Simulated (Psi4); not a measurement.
Single-point calculation, with input and output: PH$_{2}$

System: PH$_{2}$, multiplicity 2, SMILES [PH2].
Method: wB97X-D/def2-SVPD, UKS (Psi4 1.11).

The geometry comes from this level: GFN2-xTB.

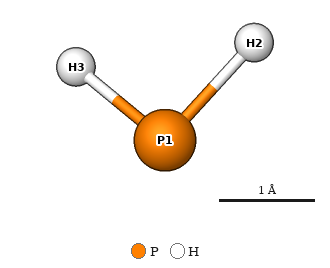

Fig. 1: The structure as given in the input (ball-and-stick view, seen at a tilt; atoms are numbered from 1 in the order of the input).

The input (job.dat):
```
memory 1600 mb

molecule {
  0 2
  P      0.514470    -0.302750     0.252680
  H      0.111510     1.027360     0.172420
  H     -0.625980    -0.724620    -0.425100
  symmetry c1
}

set {
  basis def2-SVPD
  reference uks
  scf_type df
  damping_percentage 30
}

e_tot, wfn = energy("wb97x-d", return_wfn=True)
```

Run on 1 thread of Intel Xeon @ 2.50GHz (Skylake/Cascade Lake), 16 GiB of memory available, shared host.

Launch command:
```bash
psi4 -i job.dat -o job.out -n 1
```

Output:
```
Psi4 1.11 release

   => Loading Basis Set <=

    Name: DEF2-SVPD
    Role: ORBITAL
    Keyword: BASIS

   => WB97X-D: Empirical Dispersion <=

    Chai and Head-Gordon Dispersion Correction

        s6 =       1.000000

         ---------------------------------------------------------
                                   SCF
                              UKS Reference
                        1 Threads,   1525 MiB Core
         ---------------------------------------------------------

  ==> Geometry <==

    Molecular point group: c1
    Full point group: Cs

    Geometry (in Angstrom), charge = 0, multiplicity = 2:

       Center              X                  Y                   Z               Mass
    ------------   -----------------  -----------------  -----------------  -----------------
         P            0.052466187497    -0.027869368879    -0.000000000000    30.973761998420
         H           -0.338864029108     1.308121537853     0.000000000000     1.007825032230
         H           -1.273593642147    -0.451604611696     0.000000000000     1.007825032230

  Running in c1 symmetry.

  Rotational constants: A =      9.42197  B =      8.42582  C =      4.44805 [cm^-1]
  Rotational constants: A = 282463.67702  B = 252599.59585  C = 133349.10893 [MHz]
  Nuclear repulsion =   11.669271134122123

  Charge       = 0
  Multiplicity = 2
  Electrons    = 17
  Nalpha       = 9
  Nbeta        = 8

  ==> Algorithm <==

  SCF Algorithm Type is DF.
  DIIS enabled.
  MOM disabled.
  Fractional occupation disabled.
  Guess Type is SAD.
  Energy threshold   = 1.00e-06
  Density threshold  = 1.00e-06
  Integral threshold = 1.00e-12

  ==> Primary Basis <==

  Basis Set: DEF2-SVPD
    Blend: DEF2-SVPD
    Number of shells: 18
    Number of basis functions: 40
    Number of Cartesian functions: 42
    Spherical Harmonics?: true
    Max angular momentum: 2

  ==> DFT Potential <==

   => LibXC <=

    Version 7.1.2

   => Composite Functional: WB97X-D <=

    wB97X-D Hyb-GGA Exchange-Correlation Functional

    Deriv               =              1
    GGA                 =           TRUE
    Meta                =          FALSE

    Exchange Hybrid     =           TRUE
    MP2 Hybrid          =          FALSE

   => Exchange-Correlation Functionals <=

    1.0000   wB97X-D range-separated functional

   => Exact (HF) Exchange <=

    0.7780            HF,LR [omega = 0.2000]
    0.2220               HF

   => LibXC Density Thresholds  <==

    XC_HYB_GGA_XC_WB97X_D:  1.00E-14

   => Molecular Quadrature <=

    Radial Scheme          =       TREUTLER
    Pruning Scheme         =           NONE
    Nuclear Scheme         =       TREUTLER

    Blocking Scheme        =         OCTREE
    BS radius alpha        =              1
    Pruning alpha          =              1
    Radial Points          =             75
    Spherical Points       =            302
    Total Points           =          65819
    Total Blocks           =            550
    Max Points             =            254
    Max Functions          =             40
    Weights Tolerance      =       1.00E-15

   => Loading Basis Set <=

    Name: (DEF2-SVPD AUX)
    Role: JKFIT
    Keyword: DF_BASIS_SCF

  ==> Integral Setup <==

  DFHelper Memory: AOs need 0.006 GiB; user supplied 1.043 GiB.
  SCF_SUBTYPE=INCORE selected. In-core MEM_DF algorithm will be used.
  Using in-core AOs.

  ==> MemDFJK: Density-Fitted J/K Matrices <==

    J tasked:                   Yes
    K tasked:                   Yes
    wK tasked:                  Yes
    Omega:                2.000E-01
    Memory [MiB]:              1068
    Algorithm:                 Core
    Schwarz Cutoff:           1E-12
    Mask sparsity (%):       0.0000
    Fitting Condition:        1E-10

   => Auxiliary Basis Set <=

  Basis Set: (DEF2-SVPD AUX)
    Blend: DEF2-UNIVERSAL-JKFIT
    Number of shells: 50
    Number of basis functions: 164
    Number of Cartesian functions: 195
    Spherical Harmonics?: true
    Max angular momentum: 4

  Cached 100.0% of DFT collocation blocks in 0.074 [GiB].

  Minimum eigenvalue in the overlap matrix is 1.0957523485E-03.
  Reciprocal condition number of the overlap matrix is 2.2095687544E-04.
    Using symmetric orthogonalization.

  ==> Pre-Iterations <==

  SCF Guess: Superposition of Atomic Densities via on-the-fly atomic UHF (no occupation information).

   -------------------------
    Irrep   Nso     Nmo
   -------------------------
     A         40      40
   -------------------------
    Total      40      40
   -------------------------

  ==> Iterations <==

                           Total Energy        Delta E     RMS |[F,P]|

   @DF-UKS iter SAD:  -342.01453615727650   -3.42015e+02   0.00000e+00
   @DF-UKS iter   1:  -342.37855265231525   -3.64016e-01   3.43723e-03 DIIS/ADIIS
   @DF-UKS iter   2:  -342.39008819870344   -1.15355e-02   1.47027e-03 DIIS/ADIIS/DAMP=30%
   @DF-UKS iter   3:  -342.31753341939907    7.25548e-02   3.56021e-04 DIIS/ADIIS/DAMP=30%
   @DF-UKS iter   4:  -342.38668334442411   -6.91499e-02   3.33281e-04 DIIS/ADIIS/DAMP=30%
   @DF-UKS iter   5:  -342.37761403990493    9.06930e-03   9.24286e-05 DIIS/DAMP=30%
   @DF-UKS iter   6:  -342.38750280181364   -9.88876e-03   5.06353e-05 DIIS/DAMP=30%
   @DF-UKS iter   7:  -342.39025698885382   -2.75419e-03   2.95851e-05 DIIS/DAMP=30%
   @DF-UKS iter   8:  -342.39090726726153   -6.50278e-04   1.40692e-05 DIIS/DAMP=30%
   @DF-UKS iter   9:  -342.39164252892505   -7.35262e-04   7.15705e-06 DIIS/DAMP=30%
   @DF-UKS iter  10:  -342.39192677585800   -2.84247e-04   3.08524e-06 DIIS/DAMP=30%
   @DF-UKS iter  11:  -342.39210643388338   -1.79658e-04   1.15639e-06 DIIS/DAMP=30%
   @DF-UKS iter  12:  -342.39222449865730   -1.18065e-04   7.83689e-07 DIIS/DAMP=30%
   @DF-UKS iter  13:  -342.39225656788375   -3.20692e-05   6.47963e-07 DIIS/DAMP=30%
   @DF-UKS iter  14:  -342.39224290690089    1.36610e-05   2.27141e-07 DIIS/DAMP=30%
   @DF-UKS iter  15:  -342.39226295918945   -2.00523e-05   1.33612e-07 DIIS/DAMP=30%
   @DF-UKS iter  16:  -342.39226613146138   -3.17227e-06   5.11342e-08 DIIS/DAMP=30%
   @DF-UKS iter  17:  -342.39226849689459   -2.36543e-06   1.40682e-08 DIIS/DAMP=30%
   @DF-UKS iter  18:  -342.39227140949623   -2.91260e-06   1.95805e-08 DIIS/DAMP=30%
   @DF-UKS iter  19:  -342.39227255902631   -1.14953e-06   1.47757e-08 DIIS/DAMP=30%
   @DF-UKS iter  20:  -342.39227320977017   -6.50744e-07   4.51082e-09 DIIS/DAMP=30%
  Energy and wave function converged.

  ==> Post-Iterations <==

   Electrons on quadrature grid:
      Nalpha   =    9.0000008821 ; deviation = 8.821e-07
      Nbeta    =    8.0000009736 ; deviation = 9.736e-07
      Ntotal   =   17.0000018557 ; deviation = 1.856e-06

   @Spin Contamination Metric:   4.272742204E-03
   @S^2 Expected:                7.500000000E-01
   @S^2 Observed:                7.542727422E-01
   @S   Expected:                5.000000000E-01
   @S   Observed:                5.000000000E-01

    Orbital Energies [Eh]
    ---------------------

    Alpha Occupied:

       1A    -77.225730     2A     -6.682331     3A     -4.838723
       4A     -4.832353     5A     -4.829253     6A     -0.737441
       7A     -0.474047     8A     -0.390878     9A     -0.326781

    Alpha Virtual:

      10A      0.096934    11A      0.100563    12A      0.164548
      13A      0.198543    14A      0.204054    15A      0.207593
      16A      0.236338    17A      0.246229    18A      0.307548
      19A      0.357879    20A      0.370701    21A      0.387435
      22A      0.393964    23A      0.398849    24A      0.626814
      25A      0.710915    26A      0.715876    27A      0.773284
      28A      0.780408    29A      0.781629    30A      0.787400
      31A      0.960680    32A      1.039677    33A      1.072174
      34A      1.101668    35A      1.676625    36A      1.753314
      37A      1.753971    38A      1.882296    39A      2.287469
      40A      2.337414

    Beta Occupied:

       1A    -77.221634     2A     -6.678220     3A     -4.829540
       4A     -4.826562     5A     -4.825045     6A     -0.703653
       7A     -0.467025     8A     -0.374608

    Beta Virtual:

       9A     -0.053953    10A      0.101462    11A      0.104157
      12A      0.175519    13A      0.199001    14A      0.215175
      15A      0.219130    16A      0.237511    17A      0.251012
      18A      0.321122    19A      0.361641    20A      0.369805
      21A      0.386428    22A      0.397495    23A      0.404807
      24A      0.638793    25A      0.716285    26A      0.720569
      27A      0.790602    28A      0.806402    29A      0.811430
      30A      0.817890    31A      0.975969    32A      1.042928
      33A      1.091892    34A      1.108657    35A      1.675441
      36A      1.759785    37A      1.760395    38A      1.882615
      39A      2.291741    40A      2.342893

    Final Occupation by Irrep:
              A
    DOCC [     8 ]
    SOCC [     1 ]
    NA   [     9 ]
    NB   [     8 ]

  @DF-UKS Final Energy:  -342.39227320977017

   => Energetics <=

    Nuclear Repulsion Energy =             11.6692711341221234
    One-Electron Energy =                -495.9675476623544341
    Two-Electron Energy =                 159.2287163539085952
    DFT Exchange-Correlation Energy =     -17.3225908329171610
    Empirical Dispersion Energy =          -0.0001222025293430
    VV10 Nonlocal Energy =                  0.0000000000000000
    Total Energy =                       -342.3922732097701669

  UHF NO Occupations:
  HONO-2 :    7  A 1.9997741
  HONO-1 :    8  A 1.9982054
  HONO-0 :    9  A 1.0000000
  LUNO+0 :   10  A 0.0017946
  LUNO+1 :   11  A 0.0002259
  LUNO+2 :   12  A 0.0001174
  LUNO+3 :   13  A 0.0000000

Computation Completed

Properties will be evaluated at   0.000000,   0.000000,   0.000000 [a0]

Properties computed using the SCF density matrix

 Multipole Moments:

 ------------------------------------------------------------------------------------
     Multipole            Electronic (a.u.)      Nuclear  (a.u.)        Total (a.u.)
 ------------------------------------------------------------------------------------

 L = 1.  Multiply by 2.5417464519 to convert [e a0] to [Debye]
 Dipole X            :          1.3203006           -1.5599025           -0.2396019
 Dipole Y            :         -0.7013312            0.8286003            0.1272691
 Dipole Z            :         -0.0000000            0.0000000           -0.0000000
 Magnitude           :                                                    0.2713051

 ------------------------------------------------------------------------------------

	total time  =          5 seconds =       0.08 minutes

    Psi4 run time: 0:00:05.11
```

Key numbers:

- outcome: converged
- total energy: −342.392273 hartree
- dispersion energy: −0.000122 hartree
- basis functions: 40
- ⟨S²⟩: 0.754
- dipole moment: 0.69 D
- wall time: 6.6 s
- peak memory: 0.27 GiB
